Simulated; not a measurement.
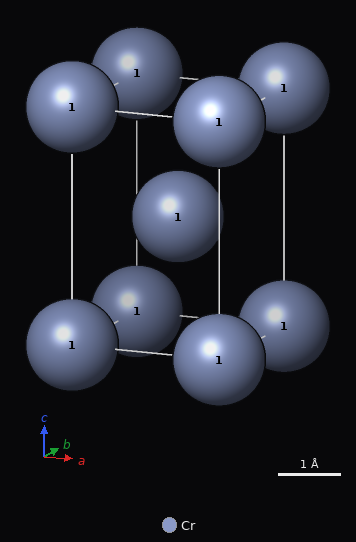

The structure as given in the input (spheres-only view of the cell 2 times as large as that of the calculation, set on its symmetry axes, seen slightly off an axis; atoms are numbered from 1 in the order of the input).

**Cr: geometry relaxation**

The run: geometry relaxation of Cr (I4/mmm, 1 atom in the cell). Method and program: DFT PBE, scalar-relativistic, plane waves, PAW, no spin polarisation.

The structure was made by swapping elements on the sites of another compound; it need not be a known phase. It belongs to a series of runs on one base structure; here: indium (bct) type (I4/mmm, No. 139). Figures and captions count atoms from 1; the log counts them from 0 in places.

Input file
```yaml
crystal:
  lattice:
    - [-1.3078828414, 1.3078828414, 1.9897529474]
    - [1.3078828414, -1.3078828414, 1.9897529474]
    - [1.3078828414, 1.3078828414, -1.9897529474]
  atoms:
    - { symbol: Cr, position: [0.0, 0.0, 0.0] }
basis:
  ecutwfc: 420
kpoints:
  mp_grid: { grid: [10, 10, 10] }
hamiltonian:
  xc: pbe
scf:
  occupations: { method: gaussian, width: 0.1 }
  lower_state_search: "off"
output:
  forces: true
  stress: true
  eigenvalues: true
relax:
  adjacent_minimum: "off"
  f_tol: 0.04
  max_steps: 70
  cell: { stress_tol: 0.4 }
```

Hardware: 1 thread of an x86-64 CPU, shared host.

The program's output
```
Engine: dft, x86_64-unknown-linux-gnu
Pseudopotentials: kind: paw
Pseudopotential: Cr, paw, valence charge 14, recommended cutoff 420 eV (normal), Cr.paw
Functional definition: PBE
  parameter kappa = 0.804
  parameter beta = 0.06672455060314922
  exchange = pbe_x(kappa = kappa, mu = beta*pi^2/3)
  correlation = pbe_c(beta = beta)
Crystal: 1 atoms, lattice volume = 13.614 Å³
Basis set: ecut = 420 eV, 267 PW (Γ), exchange–correlation on 40×40×40 points (8 copies of the dense FFT grid, shifted against one another)
Bands: 11, of which v1, the nominal top of the filled ones, is band 7 counted from 1 (6 counted from 0)
Symmetry: 16 space group operations
Space group: I4/mmm (ITA 139), of the structure as read, at distance tolerance 2.4e-5 Å
k-points: 102 of 1000
Non-local potential: Cr, projectors of the file, l = 0: 3, l = 1: 2, l = 2: 3, l = 3: 1
PAW form: soft (Blöchl's): semilocal exchange-correlation on the pseudo side does not see the compensation charge
PAW one-centre angular grid: Cr, 590 points (default); XC on 64 Gauss nodes
Initial density: superposition of atomic densities (neutral atoms: chi_scale 0, normalization atom), corrected by the library's trained network
Initial wavefunctions: pseudopotential atomic-orbital guess
Functional: x = pbe(κ = 0.804, μ = 0.2195149727645171), c = pbe(β = 0.06672455060314922)
SCF iter   1: F=—  HF=-3377.223657 eV  |F-HF|=—  |Δ(HF+E_count)|=         —  Δρ=5.39e-3  dr2=1.02e-3  ethr=1.77e-3  ⟨swp⟩=3.9  Hψ=5338  notcnv=0
preconditioner: auto → none  [metal: Δε(μ)=0.053 eV  Ē_g=6.137 eV  σ=0.100 eV  W_gap=0.28  n_scr=0 (ndim 8)  ℏωp=24.7 eV  f_vac=0.000  D(μ)=2.11/eV (n_scr^D=26)]
SCF iter   2: F=—  HF=-3377.223760 eV  |F-HF|=—  |Δ(HF+E_count)|=   1.03e-4  Δρ=2.48e-3  dr2=1.63e-4  ethr=7.31e-6  ⟨swp⟩=1.0  Hψ=1938  notcnv=0
SCF iter   3: F=—  HF=-3377.223872 eV  |F-HF|=—  |Δ(HF+E_count)|=   1.12e-4  Δρ=6.31e-4  dr2=2.75e-5  ethr=1.16e-6  ⟨swp⟩=1.4  Hψ=1199  notcnv=0
SCF iter   4: F=—  HF=-3377.223872 eV  |F-HF|=—  |Δ(HF+E_count)|=   2.97e-7  Δρ=4.49e-4  dr2=2.05e-5  ethr=1.96e-7  ⟨swp⟩=2.2  Hψ=1695  notcnv=0
SCF iter   5: F=—  HF=-3377.223867 eV  |F-HF|=—  |Δ(HF+E_count)|=   5.72e-6  Δρ=3.75e-5  dr2=1.24e-7  ethr=1.47e-7  ⟨swp⟩=2.3  Hψ=1486  notcnv=0
SCF iter   6: F=-3377.223867 eV  HF=-3377.223867 eV  |F-HF|=1.01e-10  |Δ(HF+E_count)|=   2.93e-8  Δρ=2.18e-6  dr2=2.40e-10  ethr=7.14e-10  ⟨swp⟩=4.9  Hψ=4547  notcnv=0
SCF 1 converged in 6 iterations: F = -3377.223867 eV  dr2 = 2.40e-10
  greatest PAW one-centre occupation: 1.000 electrons in one spin orbital (limit 2), on the Cr atom at site 0 (counted from 0), in its partial waves of l = 0
relax step   1: F+E_penalty+E_count = -3377.22386657 eV  Δ(F+E_penalty+E_count) = +0.000e0 eV  max|allowed force component| = 0.000e0 eV/Å  Δτ_max = 0.0000 Å  P = -24.552 GPa  Ω = 13.614 Å³  (6 SCF iters, dr2 threshold 1.00e-7 eV, accepted)
Crystal: 1 atoms, lattice volume = 12.047 Å³
Basis set: ecut = 420 eV, 239 PW (Γ), exchange–correlation on 40×40×40 points (8 copies of the dense FFT grid, shifted against one another)
Initial density: handed on by an earlier stage of this run
Initial wavefunctions: those handed on with the density
iter 1 solved again at ethr=3.16e-4 eV; its pass at ethr=3.10e-3 eV (dr2=4.42e-2 eV) is discarded
SCF iter   1: F=—  HF=-3377.404112 eV  |F-HF|=—  |Δ(HF+E_count)|=         —  Δρ=2.07e-2  dr2=4.42e-2  ethr=3.16e-4  ⟨swp⟩=1.0  Hψ=7817  notcnv=0
preconditioner: auto → none  [metal: Δε(μ)=0.019 eV  Ē_g=7.002 eV  σ=0.100 eV  W_gap=0.11  n_scr=0 (ndim 8)  ℏωp=26.2 eV  f_vac=0.000  D(μ)=1.91/eV (n_scr^D=26)]
SCF iter   2: F=—  HF=-3377.398508 eV  |F-HF|=—  |Δ(HF+E_count)|=   5.60e-3  Δρ=1.51e-2  dr2=1.53e-2  ethr=3.16e-4  ⟨swp⟩=2.4  Hψ=2135  notcnv=0
SCF iter   3: F=—  HF=-3377.394371 eV  |F-HF|=—  |Δ(HF+E_count)|=   4.14e-3  Δρ=3.89e-3  dr2=6.05e-4  ethr=1.09e-4  ⟨swp⟩=2.6  Hψ=2230  notcnv=0
SCF iter   4: F=—  HF=-3377.394900 eV  |F-HF|=—  |Δ(HF+E_count)|=   5.29e-4  Δρ=8.65e-4  dr2=6.68e-5  ethr=4.32e-6  ⟨swp⟩=2.0  Hψ=1927  notcnv=0
SCF iter   5: F=—  HF=-3377.394887 eV  |F-HF|=—  |Δ(HF+E_count)|=   1.25e-5  Δρ=8.73e-5  dr2=7.34e-7  ethr=4.77e-7  ⟨swp⟩=2.2  Hψ=1414  notcnv=0
SCF iter   6: F=-3377.394887 eV  HF=-3377.394887 eV  |F-HF|=1.21e-8  |Δ(HF+E_count)|=   2.37e-7  Δρ=1.27e-5  dr2=1.49e-8  ethr=7.14e-10  ⟨swp⟩=5.0  Hψ=4959  notcnv=0
SCF 2 converged in 6 iterations: F = -3377.394887 eV  dr2 = 1.49e-8
relax step   2: F+E_penalty+E_count = -3377.39488674 eV  Δ(F+E_penalty+E_count) = -1.710e-1 eV  max|allowed force component| = 0.000e0 eV/Å  Δτ_max = 0.0000 Å  P = -3.729 GPa  Ω = 12.047 Å³  energy of the carried Pulay correction = +7.040e-4 eV  (6 SCF iters, dr2 threshold 1.00e-7 eV, accepted)
Crystal: 1 atoms, lattice volume = 11.552 Å³
Basis set: ecut = 420 eV, 223 PW (Γ), exchange–correlation on 40×40×40 points (8 copies of the dense FFT grid, shifted against one another)
iter 1 solved again at ethr=5.49e-5 eV; its pass at ethr=3.10e-3 eV (dr2=7.69e-3 eV) is discarded
SCF iter   1: F=—  HF=-3377.445161 eV  |F-HF|=—  |Δ(HF+E_count)|=         —  Δρ=1.34e-2  dr2=7.67e-3  ethr=5.49e-5  ⟨swp⟩=1.0  Hψ=7962  notcnv=0
preconditioner: auto → none  [metal: Δε(μ)=0.013 eV  Ē_g=7.299 eV  σ=0.100 eV  W_gap=0.07  n_scr=0 (ndim 8)  ℏωp=26.8 eV  f_vac=0.000  D(μ)=1.65/eV (n_scr^D=22)]
SCF iter   2: F=—  HF=-3377.445269 eV  |F-HF|=—  |Δ(HF+E_count)|=   1.08e-4  Δρ=7.48e-3  dr2=2.25e-3  ethr=5.48e-5  ⟨swp⟩=2.5  Hψ=1948  notcnv=0
SCF iter   3: F=—  HF=-3377.445262 eV  |F-HF|=—  |Δ(HF+E_count)|=   7.67e-6  Δρ=3.75e-3  dr2=7.01e-4  ethr=1.61e-5  ⟨swp⟩=2.6  Hψ=2039  notcnv=0
SCF iter   4: F=—  HF=-3377.445217 eV  |F-HF|=—  |Δ(HF+E_count)|=   4.51e-5  Δρ=2.22e-4  dr2=4.36e-6  ethr=5.01e-6  ⟨swp⟩=2.5  Hψ=1670  notcnv=0
SCF iter   5: F=—  HF=-3377.445210 eV  |F-HF|=—  |Δ(HF+E_count)|=   7.18e-6  Δρ=1.88e-5  dr2=1.26e-8  ethr=7.14e-10  ⟨swp⟩=3.3  Hψ=4483  notcnv=0
SCF iter   6: F=-3377.445210 eV  HF=-3377.445210 eV  |F-HF|=1.68e-11  |Δ(HF+E_count)|=   3.95e-9  Δρ=3.29e-6  dr2=4.43e-10  ethr=9.01e-11  ⟨swp⟩=1.5  Hψ=3401  notcnv=0
SCF 3 converged in 6 iterations: F = -3377.445210 eV  dr2 = 4.43e-10
relax step   3: F+E_penalty+E_count = -3377.44520951 eV  Δ(F+E_penalty+E_count) = -5.032e-2 eV  max|allowed force component| = 0.000e0 eV/Å  Δτ_max = 0.0000 Å  P = +5.977 GPa  Ω = 11.552 Å³  energy of the carried Pulay correction = +9.148e-4 eV  (6 SCF iters, dr2 threshold 1.00e-7 eV, accepted)
Crystal: 1 atoms, lattice volume = 11.581 Å³
Basis set: ecut = 420 eV, 227 PW (Γ), exchange–correlation on 40×40×40 points (8 copies of the dense FFT grid, shifted against one another)
iter 1 solved again at ethr=2.49e-5 eV; its pass at ethr=3.10e-3 eV (dr2=3.49e-3 eV) is discarded
SCF iter   1: F=—  HF=-3377.478184 eV  |F-HF|=—  |Δ(HF+E_count)|=         —  Δρ=9.24e-3  dr2=3.51e-3  ethr=2.49e-5  ⟨swp⟩=1.4  Hψ=8144  notcnv=0
preconditioner: auto → none  [metal: Δε(μ)=0.009 eV  Ē_g=7.308 eV  σ=0.100 eV  W_gap=0.05  n_scr=0 (ndim 8)  ℏωp=26.7 eV  f_vac=0.000  D(μ)=0.93/eV (n_scr^D=14)]
SCF iter   2: F=—  HF=-3377.478207 eV  |F-HF|=—  |Δ(HF+E_count)|=   2.34e-5  Δρ=4.71e-3  dr2=7.89e-4  ethr=2.49e-5  ⟨swp⟩=2.2  Hψ=1366  notcnv=0
SCF iter   3: F=—  HF=-3377.478331 eV  |F-HF|=—  |Δ(HF+E_count)|=   1.24e-4  Δρ=2.62e-3  dr2=4.77e-4  ethr=5.63e-6  ⟨swp⟩=2.4  Hψ=1735  notcnv=0
SCF iter   4: F=—  HF=-3377.478219 eV  |F-HF|=—  |Δ(HF+E_count)|=   1.12e-4  Δρ=1.21e-4  dr2=7.95e-7  ethr=3.41e-6  ⟨swp⟩=2.4  Hψ=1525  notcnv=0
SCF iter   5: F=—  HF=-3377.478220 eV  |F-HF|=—  |Δ(HF+E_count)|=   8.97e-7  Δρ=1.50e-5  dr2=1.18e-8  ethr=7.14e-10  ⟨swp⟩=5.9  Hψ=5533  notcnv=0
SCF iter   6: F=-3377.478220 eV  HF=-3377.478220 eV  |F-HF|=9.50e-11  |Δ(HF+E_count)|=  7.79e-10  Δρ=2.44e-6  dr2=3.65e-10  ethr=8.45e-11  ⟨swp⟩=2.0  Hψ=3962  notcnv=0
SCF 4 converged in 6 iterations: F = -3377.478220 eV  dr2 = 3.65e-10
relax step   4: F+E_penalty+E_count = -3377.47822019 eV  Δ(F+E_penalty+E_count) = -3.301e-2 eV  max|allowed force component| = 0.000e0 eV/Å  Δτ_max = 0.0000 Å  P = +4.990 GPa  Ω = 11.581 Å³  energy of the carried Pulay correction = +8.637e-4 eV  (6 SCF iters, dr2 threshold 1.00e-7 eV, accepted)
Crystal: 1 atoms, lattice volume = 11.814 Å³
iter 1 solved again at ethr=5.37e-6 eV; its pass at ethr=3.10e-3 eV (dr2=7.51e-4 eV) is discarded
SCF iter   1: F=—  HF=-3377.481770 eV  |F-HF|=—  |Δ(HF+E_count)|=         —  Δρ=2.86e-3  dr2=8.46e-4  ethr=5.37e-6  ⟨swp⟩=1.8  Hψ=7499  notcnv=0
preconditioner: auto → none  [metal: Δε(μ)=0.083 eV  Ē_g=7.160 eV  σ=0.100 eV  W_gap=0.39  n_scr=0 (ndim 8)  ℏωp=26.5 eV  f_vac=0.000  D(μ)=0.93/eV (n_scr^D=10)]
SCF iter   2: F=—  HF=-3377.481680 eV  |F-HF|=—  |Δ(HF+E_count)|=   8.98e-5  Δρ=2.02e-3  dr2=2.47e-4  ethr=5.37e-6  ⟨swp⟩=2.3  Hψ=1756  notcnv=0
SCF iter   3: F=—  HF=-3377.481615 eV  |F-HF|=—  |Δ(HF+E_count)|=   6.58e-5  Δρ=5.97e-4  dr2=1.42e-5  ethr=1.76e-6  ⟨swp⟩=2.7  Hψ=1752  notcnv=0
SCF iter   4: F=—  HF=-3377.481630 eV  |F-HF|=—  |Δ(HF+E_count)|=   1.55e-5  Δρ=1.04e-4  dr2=8.91e-7  ethr=1.01e-7  ⟨swp⟩=2.0  Hψ=1835  notcnv=0
SCF iter   5: F=-3377.481630 eV  HF=-3377.481630 eV  |F-HF|=4.61e-9  |Δ(HF+E_count)|=   5.97e-9  Δρ=8.78e-6  dr2=4.75e-9  ethr=7.14e-10  ⟨swp⟩=5.1  Hψ=5351  notcnv=0
SCF 5 converged in 5 iterations: F = -3377.481630 eV  dr2 = 4.75e-9
relax step   5: F+E_penalty+E_count = -3377.48162997 eV  Δ(F+E_penalty+E_count) = -3.410e-3 eV  max|allowed force component| = 0.000e0 eV/Å  Δτ_max = 0.0000 Å  P = -0.096 GPa  Ω = 11.814 Å³  energy of the carried Pulay correction = +7.456e-4 eV  (5 SCF iters, dr2 threshold 1.00e-7 eV, accepted)
Initial wavefunctions: pseudopotential atomic-orbital guess (no wavefunctions were taken with the density)
iter 1 solved again at ethr=2.10e-8 eV; its pass at ethr=3.10e-3 eV (dr2=2.94e-6 eV) is discarded
SCF iter   1: F=—  HF=-3377.481047 eV  |F-HF|=—  |Δ(HF+E_count)|=         —  Δρ=5.18e-4  dr2=1.93e-6  ethr=2.10e-8  ⟨swp⟩=2.1  Hψ=8156  notcnv=0
preconditioner: auto → none  [metal: Δε(μ)=0.082 eV  Ē_g=7.165 eV  σ=0.100 eV  W_gap=0.39  n_scr=0 (ndim 8)  ℏωp=26.5 eV  f_vac=0.000  D(μ)=0.92/eV (n_scr^D=10)]
SCF iter   2: F=—  HF=-3377.481069 eV  |F-HF|=—  |Δ(HF+E_count)|=   2.15e-5  Δρ=3.26e-4  dr2=3.45e-6  ethr=1.38e-8  ⟨swp⟩=2.0  Hψ=1847  notcnv=0
SCF iter   3: F=—  HF=-3377.481079 eV  |F-HF|=—  |Δ(HF+E_count)|=   1.02e-5  Δρ=2.34e-4  dr2=4.71e-6  ethr=1.38e-8  ⟨swp⟩=2.0  Hψ=1847  notcnv=0
SCF iter   4: F=—  HF=-3377.481078 eV  |F-HF|=—  |Δ(HF+E_count)|=   1.35e-6  Δρ=1.51e-5  dr2=5.73e-9  ethr=1.38e-8  ⟨swp⟩=2.0  Hψ=1756  notcnv=0
SCF iter   5: F=-3377.481078 eV  HF=-3377.481078 eV  |F-HF|=2.18e-11  |Δ(HF+E_count)|=   1.73e-8  Δρ=7.45e-7  dr2=1.44e-11  ethr=4.57e-12  ⟨swp⟩=2.3  Hψ=3924  notcnv=0
SCF 6 converged in 5 iterations: F = -3377.481078 eV  dr2 = 1.44e-11
relax step   6: F+E_penalty+E_count = -3377.48107774 eV  Δ(F+E_penalty+E_count) = +5.522e-4 eV  max|allowed force component| = 0.000e0 eV/Å  Δτ_max = 0.0000 Å  P = +0.061 GPa  Ω = 11.814 Å³  stress off target by 5.39e-1 GPa  SCF on the basis re-selected at this cell (its energy is not comparable with the rows above)  (5 SCF iters)
basis re-selected at this cell: Δ(F+E_penalty+E_count) = +5.522e-4 eV, ΔP = +0.157 GPa vs the last step (what re-selecting the basis moved, of the pressure what is left beyond the Pulay correction that the steps carried, after the strain that the cell walked since its last selection, with what the two solves' SCF thresholds leave and, on support functions, any second-order correction that the steps lacked; it is no measure of the basis error at this ecutwfc). This SCF's stress stands 5.39e-1 GPa from its target on what of the cell is left free (relax.cell.stress_tol is 4.00e-1 GPa) and its largest allowed force component is 0.00e0 eV/Å (relax.f_tol is 4.00e-2 eV/Å): not within both, so this SCF does not close the relaxation
Crystal: 1 atoms, lattice volume = 11.818 Å³
iter 1 solved again at ethr=3.62e-8 eV; its pass at ethr=3.10e-3 eV (dr2=5.06e-6 eV) is discarded
SCF iter   1: F=—  HF=-3377.481122 eV  |F-HF|=—  |Δ(HF+E_count)|=         —  Δρ=2.94e-4  dr2=5.67e-6  ethr=3.62e-8  ⟨swp⟩=2.5  Hψ=6978  notcnv=0
preconditioner: auto → none  [metal: Δε(μ)=0.096 eV  Ē_g=7.164 eV  σ=0.100 eV  W_gap=0.45  n_scr=0 (ndim 8)  ℏωp=26.5 eV  f_vac=0.000  D(μ)=0.89/eV (n_scr^D=10)]
SCF iter   2: F=—  HF=-3377.481120 eV  |F-HF|=—  |Δ(HF+E_count)|=   1.18e-6  Δρ=1.57e-4  dr2=1.23e-6  ethr=3.62e-8  ⟨swp⟩=2.6  Hψ=1681  notcnv=0
SCF iter   3: F=—  HF=-3377.481120 eV  |F-HF|=—  |Δ(HF+E_count)|=   1.63e-7  Δρ=7.91e-5  dr2=3.69e-7  ethr=8.79e-9  ⟨swp⟩=2.3  Hψ=1769  notcnv=0
SCF iter   4: F=-3377.481120 eV  HF=-3377.481120 eV  |F-HF|=1.05e-10  |Δ(HF+E_count)|=   3.65e-8  Δρ=7.23e-6  dr2=2.33e-9  ethr=7.14e-10  ⟨swp⟩=2.4  Hψ=3697  notcnv=0
SCF 7 converged in 4 iterations: F = -3377.481120 eV  dr2 = 2.33e-9
relax step   7: F+E_penalty+E_count = -3377.48112015 eV  Δ(F+E_penalty+E_count) = -4.240e-5 eV  max|allowed force component| = 0.000e0 eV/Å  Δτ_max = 0.0000 Å  P = +0.004 GPa  Ω = 11.818 Å³  energy of the carried Pulay correction = -3.705e-6 eV  (4 SCF iters, dr2 threshold 1.00e-7 eV, accepted)
iter 1 solved again at ethr=2.53e-9 eV; its pass at ethr=3.10e-3 eV (dr2=3.54e-7 eV) is discarded
SCF iter   1: F=—  HF=-3377.481121 eV  |F-HF|=—  |Δ(HF+E_count)|=         —  Δρ=1.74e-4  dr2=7.54e-8  ethr=2.53e-9  ⟨swp⟩=2.7  Hψ=8666  notcnv=0
preconditioner: auto → none  [metal: Δε(μ)=0.096 eV  Ē_g=7.165 eV  σ=0.100 eV  W_gap=0.45  n_scr=0 (ndim 8)  ℏωp=26.5 eV  f_vac=0.000  D(μ)=0.89/eV (n_scr^D=10)]
SCF iter   2: F=—  HF=-3377.481124 eV  |F-HF|=—  |Δ(HF+E_count)|=   3.33e-6  Δρ=8.68e-5  dr2=1.87e-8  ethr=5.39e-10  ⟨swp⟩=1.0  Hψ=1122  notcnv=0
SCF iter   3: F=—  HF=-3377.481126 eV  |F-HF|=—  |Δ(HF+E_count)|=   1.34e-6  Δρ=4.77e-6  dr2=1.83e-9  ethr=1.33e-10  ⟨swp⟩=1.4  Hψ=1246  notcnv=0
SCF iter   4: F=-3377.481126 eV  HF=-3377.481126 eV  |F-HF|=4.09e-12  |Δ(HF+E_count)|=  3.96e-10  Δρ=3.33e-7  dr2=4.76e-12  ethr=4.57e-12  ⟨swp⟩=4.0  Hψ=3200  notcnv=0
SCF 8 converged in 4 iterations: F = -3377.481126 eV  dr2 = 4.76e-12
relax step   8: F+E_penalty+E_count = -3377.48112553 eV  Δ(F+E_penalty+E_count) = -5.388e-6 eV  max|allowed force component| = 0.000e0 eV/Å  Δτ_max = 0.0000 Å  P = +0.005 GPa  Ω = 11.818 Å³  stress off target by 1.02e-1 GPa  SCF on the basis re-selected at this cell (its energy is not comparable with the rows above)  (4 SCF iters)
```

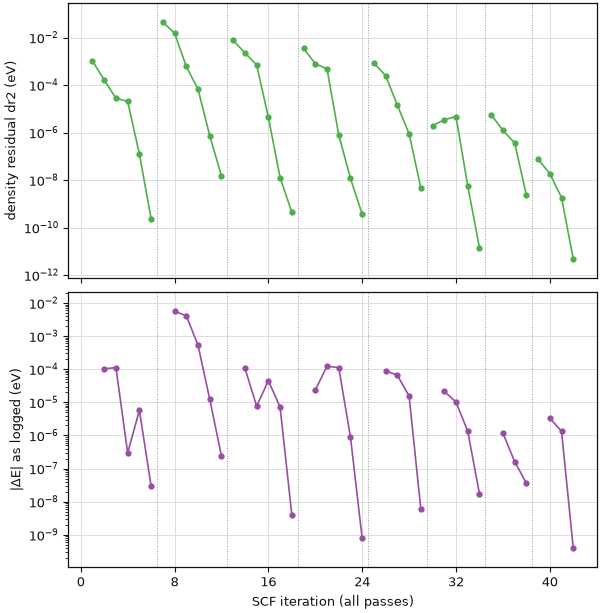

Convergence of the self-consistent field: density residual dr2 and size of the energy change against the SCF iteration. The dotted lines part the SCF passes of the relaxation: geometry steps, rejected trials and re-solves on a re-selected basis. The 8 passes take 4 to 6 iterations each, 42 in all.

```
basis re-selected at this cell: Δ(F+E_penalty+E_count) = -5.388e-6 eV, ΔP = +0.001 GPa vs the last step (what re-selecting the basis moved, of the pressure what is left beyond the Pulay correction that the steps carried, after the strain that the cell walked since its last selection, with what the two solves' SCF thresholds leave and, on support functions, any second-order correction that the steps lacked; it is no measure of the basis error at this ecutwfc). This SCF's stress stands 1.02e-1 GPa from its target on what of the cell is left free (relax.cell.stress_tol is 4.00e-1 GPa) and its largest allowed force component is 0.00e0 eV/Å (relax.f_tol is 4.00e-2 eV/Å): within both
SCF converged after 4 iterations
Free energy (F): -3377.481126 eV
Harris-Foulkes:  -3377.481126 eV  (|F-HF|=4.09e-12)
Internal energy: -3377.476662 eV  (E = F + TS)
E sigma→0 (E₀):  -3377.478894 eV
Entropy (-TS):   -0.004463 eV (-4.463 meV/atom)
Fermi energy:    19.012125 eV
--- Per-component energies (eV) ---
  E_band       = -150.544082
  E_kinetic    = 343.528492
  E_local      = -1205.963836  (includes V_loc(G=0)·N_el)
  E_nonlocal   = 78.972320
  E_hartree    = 525.682578
  E_xc         = -140.055541
  E_vxc        = -178.695275  (∫ρ·V_xc dr)
  E_paw        = -1195.129109  (= ΣΔE_a)
  E_vpaw       = -239.751251  (= ΣTr[D̂ρ^β])
  E_aug_tail   = 0.000381  (compensation charges beyond the density's cutoff)
  E_ewald      = -1784.511948
  E_smearing   = -0.004463  (= −TS)
  E_closure    = 0.000000  (closes the sum)
  Σ components = -3377.481126   (vs F -3377.481126, Δ=0.00e0)
--- Forces (eV/Å), atoms counted from 1 ---
  atom   1  Cr    -0.00000000     0.00000000     0.00000000
  max |Σ_I F_I| component: 4.93e-32 eV/Å
--- Stress (GPa, compression-positive) ---
       -0.043140       0.000000       0.000000
        0.000000      -0.043140       0.000000
        0.000000       0.000000       0.102406
  P = ⅓ Tr σ = 0.0054 GPa (0.054 kbar)
--- Band table (eV; the first three rows and the last of 102) ---
  k-point 0: bands = ["-52.9012", "-23.8364", "-23.5991", "-23.5991", "11.1518", "16.7627", "18.2594", "19.2338", "19.2338", "21.1338", "39.5409"]
  k-point 1: bands = ["-52.8676", "-23.8445", "-23.7059", "-23.6735", "11.7775", "17.1470", "18.4972", "18.8090", "19.2165", "20.7769", "39.3487"]
  k-point 2: bands = ["-52.7797", "-23.9710", "-23.8663", "-23.8658", "13.3878", "17.7885", "18.2490", "19.1565", "19.2765", "19.9573", "38.3998"]
  k-point 101: bands = ["-52.7792", "-24.4606", "-23.7150", "-23.7150", "14.5259", "15.4837", "19.1007", "21.3381", "21.3381", "21.4903", "27.5988"]
--- Relaxed structure (6 steps of the walk, 6 accepted, 2 SCFs on fresh bases) ---
  F+E_penalty+E_count = -3377.48112553 eV   max|allowed force component| = 0.000e0 eV/Å   (the final SCF, on the basis selected at the relaxed cell)
  cell:  # Å, volume = 11.8177 Å³
    - [-1.1778308430147457, 1.1778308430147457, 2.129638692089159]
    - [1.1778308430147457, -1.1778308430147457, 2.129638692089159]
    - [1.1778308430147457, 1.1778308430147457, -2.129638692089159]
  atoms:
    - { symbol: Cr, position: [0.0, 0.0, 0.0] }
```

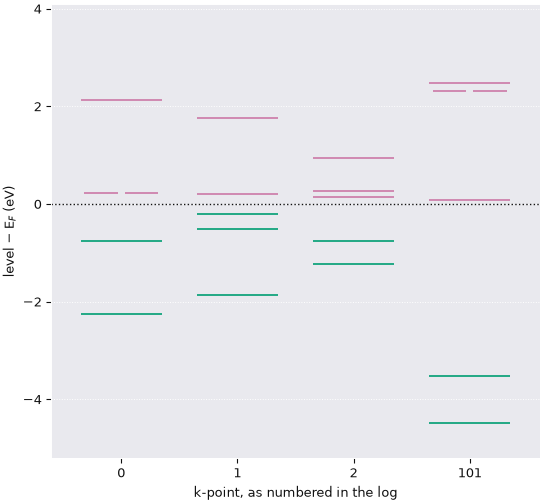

Kohn–Sham levels near the Fermi level (dotted) at the few k-points that the log prints; levels within 0.02 eV of each other stand side by side. The system is metallic on the full mesh.

Key numbers

| quantity | value |
| --- | --- |
| outcome | converged |
| space group (tolerance 0.01 Å) | I4/mmm (139) |
| electrons treated | 14 |
| free energy | −3377.4811 eV |
| Fermi energy | 19.012 eV |
| gap on the k-point mesh | none (metallic) |
| pressure | 0.01 GPa |
| final volume | 11.82 Å³ |
| largest force (length of the vector) at the end | under 0.001 eV/Å |
| final cell | a = 2.704 Å, b = 2.704 Å, c = 2.704 Å, α = 128.35°, β = 128.35°, γ = 76.06° |
| wall time | 5.4 s |
| peak memory | 0.36 GiB |

Notes

The run has no spin polarisation, so a magnetic state may lie lower.
